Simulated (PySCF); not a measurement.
# BrH₇OSi₃: core binding energies at several levels of theory, part 2 of 4

PySCF 2.14.0. Atoms count from 0. Earlier steps stand in the parts before.

## Step 4: Core holes by ΔSCF: PBE0, X2C

The job: settings as JSON, then the geometry in Å.

```
{"job": {"kind": "xps", "xc": "PBE0"}, "charge": 0, "multiplicity": 1}
O     -1.119470    -1.688291     0.329183
Si    -1.694457    -0.190682    -0.147095
Si     0.062600     1.244748     0.429315
Si     2.005993     0.008114     0.013167
Br     1.884045    -0.705092    -2.108701
H     -1.610391    -2.463744     0.041135
H     -2.971069     0.161917     0.553658
H     -1.960658    -0.137142    -1.619400
H      0.067516     2.483709    -0.408531
H      0.010990     1.630320     1.875691
H      2.110011    -1.185267     0.899082
H      3.256417     0.815040     0.132234
```

Method: delta-SCF UKS PBE0, pcX-2 on the ionised atom, pcseg-1 elsewhere, spin-free X2C.

What it wrote:

```text
ground state, core basis on atom 0 (O), 161 functions
  cycle   1  E = -3547.49593230  |g| = 7.40e-01
  cycle   2  E = -3547.31116492  |g| = 1.23e+00
  cycle   3  E = -3547.59705154  |g| = 8.00e-02
  cycle   4  E = -3547.59824309  |g| = 3.76e-02
  cycle   5  E = -3547.59870805  |g| = 6.47e-03
  cycle   6  E = -3547.59872116  |g| = 1.03e-03
  cycle   7  E = -3547.59872440  |g| = 3.16e-04
  E(ground) = -3547.60085468 Eh
hole in O 1s of atom 0
  cycle   1  E = -3527.01752075  |g| = 2.23e+00
  cycle   2  E = -3526.22748851  |g| = 2.21e+00
  cycle   3  E = -3527.74398944  |g| = 4.25e-01
  cycle   4  E = -3527.82459947  |g| = 1.18e-01
  cycle   5  E = -3527.83231928  |g| = 3.71e-02
  cycle   6  E = -3527.83310610  |g| = 1.06e-02
  cycle   7  E = -3527.83318375  |g| = 3.96e-03
  cycle   8  E = -3527.83319462  |g| = 1.11e-03
  cycle   9  E = -3527.83319527  |g| = 3.71e-04
  E(ion) = -3527.83554135 Eh   <S^2> = 0.7579   hole on atom = 1.000   binding energy = 537.842 eV
ground state, core basis on atom 1 (Si), 172 functions
  cycle   1  E = -3547.63859580  |g| = 2.13e-01
  cycle   2  E = -3547.63822762  |g| = 7.08e-02
  cycle   3  E = -3547.63793336  |g| = 7.87e-02
  cycle   4  E = -3547.63906331  |g| = 6.87e-03
  cycle   5  E = -3547.63907498  |g| = 6.75e-04
  cycle   6  E = -3547.63907379  |g| = 7.50e-05
  E(ground) = -3547.64107155 Eh
hole in Si 1s of atom 1
  cycle   1  E = -3478.75843310  |g| = 4.38e+00
  cycle   2  E = -3478.44830784  |g| = 2.17e+00
  cycle   3  E = -3479.33082895  |g| = 8.42e-01
  cycle   4  E = -3479.82512502  |g| = 1.71e-01
  cycle   5  E = -3479.83916185  |g| = 9.29e-02
  cycle   6  E = -3479.84254726  |g| = 2.79e-02
  cycle   7  E = -3479.84284043  |g| = 8.79e-03
  cycle   8  E = -3479.84288300  |g| = 1.39e-03
  cycle   9  E = -3479.84288299  |g| = 5.60e-04
  cycle  10  E = -3479.84288361  |g| = 1.60e-04
  E(ion) = -3479.84492001 Eh   <S^2> = 0.7519   hole on atom = 1.000   binding energy = 1844.827 eV
hole in Si 2p of atom 1
  cycle   1  E = -3543.37123187  |g| = 1.22e+00
  cycle   2  E = -3543.29639762  |g| = 1.02e+00
  cycle   3  E = -3543.67377364  |g| = 2.25e-01
  cycle   4  E = -3543.70078876  |g| = 1.01e-01
  cycle   5  E = -3543.70405595  |g| = 4.37e-02
  cycle   6  E = -3543.70494456  |g| = 3.83e-03
  cycle   7  E = -3543.70495489  |g| = 1.46e-03
  cycle   8  E = -3543.70495500  |g| = 5.28e-04
  cycle   9  E = -3543.70495697  |g| = 1.89e-04
  E(ion) = -3543.70698912 Eh   <S^2> = 0.7524   hole on atom = 1.002   binding energy = 107.052 eV
  2p3/2 = 106.820 eV   2p1/2 = 107.437 eV
ground state, core basis on atom 2 (Si), 172 functions
  cycle   1  E = -3547.62980166  |g| = 2.07e-01
  cycle   2  E = -3547.62984087  |g| = 2.13e-02
  cycle   3  E = -3547.62981356  |g| = 2.15e-02
  cycle   4  E = -3547.62989953  |g| = 5.22e-03
  cycle   5  E = -3547.62990387  |g| = 6.14e-04
  cycle   6  E = -3547.62990520  |g| = 6.94e-05
  E(ground) = -3547.63208216 Eh
hole in Si 1s of atom 2
  cycle   1  E = -3478.77115343  |g| = 4.39e+00
  cycle   2  E = -3479.14043520  |g| = 1.92e+00
  cycle   3  E = -3479.68462929  |g| = 5.49e-01
  cycle   4  E = -3479.84632227  |g| = 1.93e-01
  cycle   5  E = -3479.87070167  |g| = 4.80e-02
  cycle   6  E = -3479.87191159  |g| = 1.28e-02
  cycle   7  E = -3479.87198381  |g| = 5.15e-03
  cycle   8  E = -3479.87199433  |g| = 7.59e-04
  cycle   9  E = -3479.87199536  |g| = 2.29e-04
  E(ion) = -3479.87413971 Eh   <S^2> = 0.7521   hole on atom = 1.000   binding energy = 1843.788 eV
hole in Si 2p of atom 2
  cycle   1  E = -3543.37992446  |g| = 1.22e+00
  cycle   2  E = -3543.37776389  |g| = 9.65e-01
  cycle   3  E = -3543.71015687  |g| = 1.55e-01
  cycle   4  E = -3543.72545460  |g| = 6.40e-02
  cycle   5  E = -3543.72784752  |g| = 2.22e-02
  cycle   6  E = -3543.72814745  |g| = 3.31e-03
  cycle   7  E = -3543.72815030  |g| = 1.56e-03
  cycle   8  E = -3543.72815216  |g| = 4.53e-04
  E(ion) = -3543.73028846 Eh   <S^2> = 0.7537   hole on atom = 1.002   binding energy = 106.173 eV
  2p3/2 = 105.957 eV   2p1/2 = 106.573 eV
ground state, core basis on atom 3 (Si), 172 functions
  cycle   1  E = -3547.63157336  |g| = 2.08e-01
  cycle   2  E = -3547.63161330  |g| = 2.51e-02
  cycle   3  E = -3547.63160519  |g| = 2.00e-02
  cycle   4  E = -3547.63169721  |g| = 3.51e-03
  cycle   5  E = -3547.63170087  |g| = 5.43e-04
  cycle   6  E = -3547.63170034  |g| = 1.10e-04
  E(ground) = -3547.63480743 Eh
hole in Si 1s of atom 3
  cycle   1  E = -3478.73992482  |g| = 4.39e+00
  cycle   2  E = -3478.84707395  |g| = 2.05e+00
  cycle   3  E = -3479.39983698  |g| = 7.91e-01
  cycle   4  E = -3479.77545969  |g| = 3.00e-01
  cycle   5  E = -3479.83502613  |g| = 5.64e-02
  cycle   6  E = -3479.83629782  |g| = 2.97e-02
  cycle   7  E = -3479.83663297  |g| = 8.04e-03
  cycle   8  E = -3479.83666283  |g| = 1.16e-03
  cycle   9  E = -3479.83666295  |g| = 2.61e-04
  E(ion) = -3479.83970259 Eh   <S^2> = 0.7521   hole on atom = 1.000   binding energy = 1844.799 eV
hole in Si 2p of atom 3
  cycle   1  E = -3543.35123589  |g| = 1.22e+00
  cycle   2  E = -3543.16334683  |g| = 1.13e+00
  cycle   3  E = -3543.63420979  |g| = 2.91e-01
  cycle   4  E = -3543.69224752  |g| = 7.75e-02
  cycle   5  E = -3543.69587010  |g| = 2.43e-02
  cycle   6  E = -3543.69615030  |g| = 7.18e-03
  cycle   7  E = -3543.69617047  |g| = 1.41e-03
  cycle   8  E = -3543.69617211  |g| = 4.94e-04
  E(ion) = -3543.69925141 Eh   <S^2> = 0.7540   hole on atom = 1.002   binding energy = 107.092 eV
  2p3/2 = 106.821 eV   2p1/2 = 107.441 eV
```

Wall time 50 s (1 thread of Intel Xeon 6975P-C, shared host); peak memory 0.8 GiB.

Binding energies by hole, beside the orbital energy of the ground state; the difference holds orbital relaxation and, for a density functional, its self-interaction error:

```tsv
hole	stands for	environment	ΔSCF (eV; 2p as the shell's mean)	−ε (eV)	⟨S²⟩
O1s on O0	O0	oxygen bonded to Si, H	537.84	523.2	0.758
Si1s on Si1	Si1	silicon bonded to O, Si, 2 H	1844.83	1807.3	0.752
Si2p on Si1	Si1	silicon bonded to O, Si, 2 H	107.03	100.1	0.752
Si1s on Si2	Si2	silicon bonded to 2 Si, 2 H	1843.79	1806.7	0.752
Si2p on Si2	Si2	silicon bonded to 2 Si, 2 H	106.16	99.6	0.754
Si1s on Si3	Si3	silicon bonded to Br, Si, 2 H	1844.80	1807.6	0.752
Si2p on Si3	Si3	silicon bonded to Br, Si, 2 H	107.03	100.4	0.754
```

With the spin-orbit splitting: Si1 2p3/2 106.82, 2p1/2 107.44 eV; Si2 2p3/2 105.96, 2p1/2 106.57 eV; Si3 2p3/2 106.82, 2p1/2 107.44 eV. The table gives each 2p level as the mean over the whole 2p shell (two parts 2p3/2, one part 2p1/2), which differs a little from the single hole in the log.

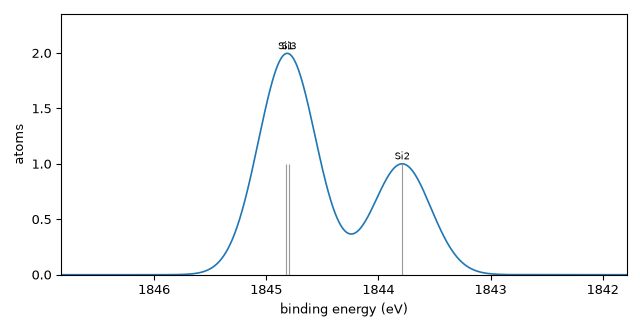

The Si1s photoelectron lines, weighted by the number of atoms. Lines are broadened to a width of 0.60 eV (Gaussian).

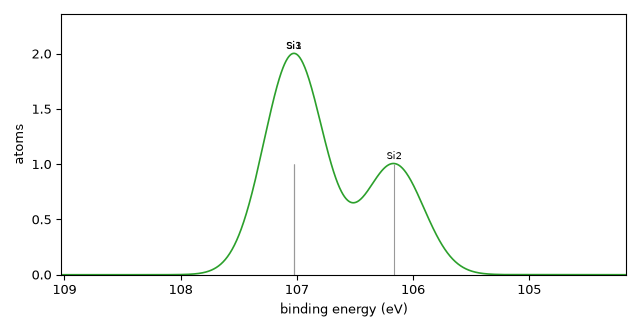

The Si2p photoelectron lines, weighted by the number of atoms. Lines are broadened to a width of 0.60 eV (Gaussian).

## Step 5: Core holes by ΔSCF: PBE, X2C

Settings changed since step 4:

```diff
@@ -1,2 +1,2 @@
-{"job": {"kind": "xps", "xc": "PBE0"}, "charge": 0, "multiplicity": 1}
+{"job": {"kind": "xps", "xc": "PBE"}, "charge": 0, "multiplicity": 1}
 O     -1.119470    -1.688291     0.329183
```

Level: delta-SCF UKS PBE, pcX-2 on the ionised atom, pcseg-1 elsewhere, spin-free X2C.

What it wrote:

```text
ground state, core basis on atom 0 (O), 161 functions
  cycle   1  E = -3547.29623118  |g| = 8.69e-01
  cycle   2  E = -3546.52133046  |g| = 2.09e+00
  cycle   3  E = -3547.42561997  |g| = 1.63e-01
  cycle   4  E = -3547.43039813  |g| = 1.01e-01
  cycle   5  E = -3547.43367464  |g| = 2.79e-02
  cycle   6  E = -3547.43396645  |g| = 4.88e-03
  cycle   7  E = -3547.43396631  |g| = 1.59e-03
  cycle   8  E = -3547.43396915  |g| = 2.59e-04
  E(ground) = -3547.43698657 Eh
hole in O 1s of atom 0
  cycle   1  E = -3526.86100098  |g| = 2.25e+00
  cycle   2  E = -3524.41254353  |g| = 2.76e+00
  cycle   3  E = -3527.40347130  |g| = 6.76e-01
  cycle   4  E = -3527.62891465  |g| = 2.69e-01
  cycle   5  E = -3527.66863546  |g| = 1.19e-01
  cycle   6  E = -3527.67786833  |g| = 3.91e-02
  cycle   7  E = -3527.67901054  |g| = 9.33e-03
  cycle   8  E = -3527.67907452  |g| = 1.78e-03
  cycle   9  E = -3527.67907390  |g| = 6.25e-04
  cycle  10  E = -3527.67907598  |g| = 9.56e-05
  E(ion) = -3527.68235606 Eh   <S^2> = 0.7564   hole on atom = 1.000   binding energy = 537.551 eV
ground state, core basis on atom 1 (Si), 172 functions
  cycle   1  E = -3547.47444946  |g| = 2.71e-01
  cycle   2  E = -3547.47357055  |g| = 9.18e-02
  cycle   3  E = -3547.47132444  |g| = 1.39e-01
  cycle   4  E = -3547.47491439  |g| = 1.86e-02
  cycle   5  E = -3547.47496963  |g| = 2.74e-03
  cycle   6  E = -3547.47497550  |g| = 2.90e-04
  E(ground) = -3547.47782933 Eh
hole in Si 1s of atom 1
  cycle   1  E = -3478.62870939  |g| = 4.42e+00
  cycle   2  E = -3475.49916426  |g| = 3.09e+00
  cycle   3  E = -3462.56606141  |g| = 3.38e+00
  cycle   4  E = -3479.09777752  |g| = 1.10e+00
  cycle   5  E = -3479.38572462  |g| = 8.81e-01
  cycle   6  E = -3479.69421239  |g| = 2.12e-01
  cycle   7  E = -3479.71693309  |g| = 9.48e-02
  cycle   8  E = -3479.72235473  |g| = 2.81e-02
  cycle   9  E = -3479.72288457  |g| = 6.00e-03
  cycle  10  E = -3479.72290767  |g| = 1.35e-03
  cycle  11  E = -3479.72290867  |g| = 3.02e-04
  E(ion) = -3479.72581349 Eh   <S^2> = 0.7514   hole on atom = 1.000   binding energy = 1843.626 eV
hole in Si 2p of atom 1
  cycle   1  E = -3543.21717038  |g| = 1.23e+00
  cycle   2  E = -3541.13276959  |g| = 1.84e+00
  cycle   3  E = -3543.27621947  |g| = 5.88e-01
  cycle   4  E = -3543.54789691  |g| = 9.69e-02
  cycle   5  E = -3543.54496391  |g| = 1.39e-01
  cycle   6  E = -3543.55364953  |g| = 3.87e-02
  cycle   7  E = -3543.55424752  |g| = 9.82e-03
  cycle   8  E = -3543.55432789  |g| = 2.64e-03
  cycle   9  E = -3543.55433152  |g| = 9.10e-04
  cycle  10  E = -3543.55433267  |g| = 2.16e-04
  E(ion) = -3543.55723474 Eh   <S^2> = 0.7515   hole on atom = 1.002   binding energy = 106.685 eV
  2p3/2 = 106.444 eV   2p1/2 = 107.068 eV
ground state, core basis on atom 2 (Si), 172 functions
  cycle   1  E = -3547.46562899  |g| = 2.65e-01
  cycle   2  E = -3547.46558374  |g| = 4.05e-02
  cycle   3  E = -3547.46523560  |g| = 5.38e-02
  cycle   4  E = -3547.46582018  |g| = 1.49e-02
  cycle   5  E = -3547.46585639  |g| = 2.83e-03
  cycle   6  E = -3547.46586035  |g| = 2.75e-04
  E(ground) = -3547.46895248 Eh
hole in Si 1s of atom 2
  cycle   1  E = -3478.64026236  |g| = 4.42e+00
  cycle   2  E = -3476.21079107  |g| = 2.88e+00
  cycle   3  E = -3473.35991148  |g| = 2.35e+00
  cycle   4  E = -3479.61683853  |g| = 4.09e-01
  cycle   5  E = -3479.54999343  |g| = 5.33e-01
  cycle   6  E = -3479.74532587  |g| = 9.42e-02
  cycle   7  E = -3479.74954287  |g| = 3.95e-02
  cycle   8  E = -3479.75006014  |g| = 1.74e-02
  cycle   9  E = -3479.75021504  |g| = 2.99e-03
  cycle  10  E = -3479.75021863  |g| = 5.79e-04
  cycle  11  E = -3479.75021872  |g| = 1.45e-04
  E(ion) = -3479.75326196 Eh   <S^2> = 0.7516   hole on atom = 1.000   binding energy = 1842.638 eV
hole in Si 2p of atom 2
  cycle   1  E = -3543.22513030  |g| = 1.23e+00
  cycle   2  E = -3542.40994299  |g| = 1.56e+00
  cycle   3  E = -3543.45419336  |g| = 3.87e-01
  cycle   4  E = -3543.55381601  |g| = 1.86e-01
  cycle   5  E = -3543.57137989  |g| = 8.78e-02
  cycle   6  E = -3543.57661628  |g| = 1.36e-02
  cycle   7  E = -3543.57666305  |g| = 9.38e-03
  cycle   8  E = -3543.57670421  |g| = 1.96e-03
  cycle   9  E = -3543.57670441  |g| = 3.84e-04
  E(ion) = -3543.57973891 Eh   <S^2> = 0.7523   hole on atom = 1.002   binding energy = 105.831 eV
  2p3/2 = 105.611 eV   2p1/2 = 106.234 eV
ground state, core basis on atom 3 (Si), 172 functions
  cycle   1  E = -3547.46734291  |g| = 2.67e-01
  cycle   2  E = -3547.46726305  |g| = 4.36e-02
  cycle   3  E = -3547.46692751  |g| = 4.77e-02
  cycle   4  E = -3547.46752690  |g| = 1.07e-02
  cycle   5  E = -3547.46756333  |g| = 1.94e-03
  cycle   6  E = -3547.46756378  |g| = 4.82e-04
  E(ground) = -3547.47185430 Eh
hole in Si 1s of atom 3
  cycle   1  E = -3478.61097775  |g| = 4.42e+00
  cycle   2  E = -3476.21903150  |g| = 2.92e+00
  cycle   3  E = -3468.12835004  |g| = 2.89e+00
  cycle   4  E = -3479.52382161  |g| = 5.14e-01
  cycle   5  E = -3479.57022661  |g| = 4.88e-01
  cycle   6  E = -3479.71035655  |g| = 1.12e-01
  cycle   7  E = -3479.71616555  |g| = 3.87e-02
  cycle   8  E = -3479.71670580  |g| = 1.75e-02
  cycle   9  E = -3479.71689532  |g| = 4.87e-03
  cycle  10  E = -3479.71691072  |g| = 6.20e-04
  cycle  11  E = -3479.71690753  |g| = 1.92e-04
  E(ion) = -3479.72111373 Eh   <S^2> = 0.7516   hole on atom = 1.000   binding energy = 1843.592 eV
hole in Si 2p of atom 3
  cycle   1  E = -3543.19768996  |g| = 1.23e+00
  cycle   2  E = -3540.94808960  |g| = 1.95e+00
  cycle   3  E = -3543.20823127  |g| = 7.10e-01
  cycle   4  E = -3543.52713930  |g| = 1.88e-01
  cycle   5  E = -3543.53042319  |g| = 1.75e-01
  cycle   6  E = -3543.54496267  |g| = 3.78e-02
  cycle   7  E = -3543.54574510  |g| = 1.22e-02
  cycle   8  E = -3543.54584577  |g| = 3.10e-03
  cycle   9  E = -3543.54585321  |g| = 8.91e-04
  cycle  10  E = -3543.54585460  |g| = 2.30e-04
  E(ion) = -3543.55011167 Eh   <S^2> = 0.7523   hole on atom = 1.002   binding energy = 106.716 eV
  2p3/2 = 106.430 eV   2p1/2 = 107.060 eV
```

Wall time 21 s (1 thread of Intel Xeon 6975P-C, shared host); peak memory 0.64 GiB.

Binding energies by hole, beside the orbital energy of the ground state; the difference holds orbital relaxation and, for a density functional, its self-interaction error:

```tsv
hole	stands for	environment	ΔSCF (eV; 2p as the shell's mean)	−ε (eV)	⟨S²⟩
O1s on O0	O0	oxygen bonded to Si, H	537.55	510.8	0.756
Si1s on Si1	Si1	silicon bonded to O, Si, 2 H	1843.63	1784.1	0.751
Si2p on Si1	Si1	silicon bonded to O, Si, 2 H	106.65	94.6	0.752
Si1s on Si2	Si2	silicon bonded to 2 Si, 2 H	1842.64	1783.5	0.752
Si2p on Si2	Si2	silicon bonded to 2 Si, 2 H	105.82	94.1	0.752
Si1s on Si3	Si3	silicon bonded to Br, Si, 2 H	1843.59	1784.4	0.752
Si2p on Si3	Si3	silicon bonded to Br, Si, 2 H	106.64	94.9	0.752
```

With the spin-orbit splitting: Si1 2p3/2 106.44, 2p1/2 107.07 eV; Si2 2p3/2 105.61, 2p1/2 106.23 eV; Si3 2p3/2 106.43, 2p1/2 107.06 eV. The table gives each 2p level as the mean over the whole 2p shell (two parts 2p3/2, one part 2p1/2), which differs a little from the single hole in the log.

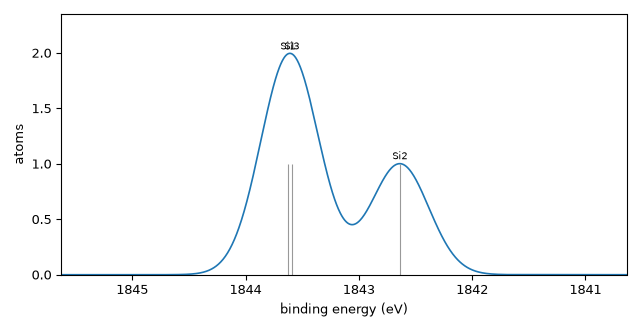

The Si1s photoelectron lines, weighted by the number of atoms. Lines are broadened to a width of 0.60 eV (Gaussian).

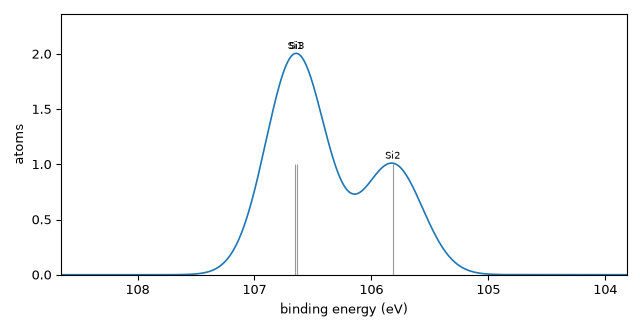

The Si2p photoelectron lines, weighted by the number of atoms. Lines are broadened to a width of 0.60 eV (Gaussian).

(Continued in part 3 of 4.)
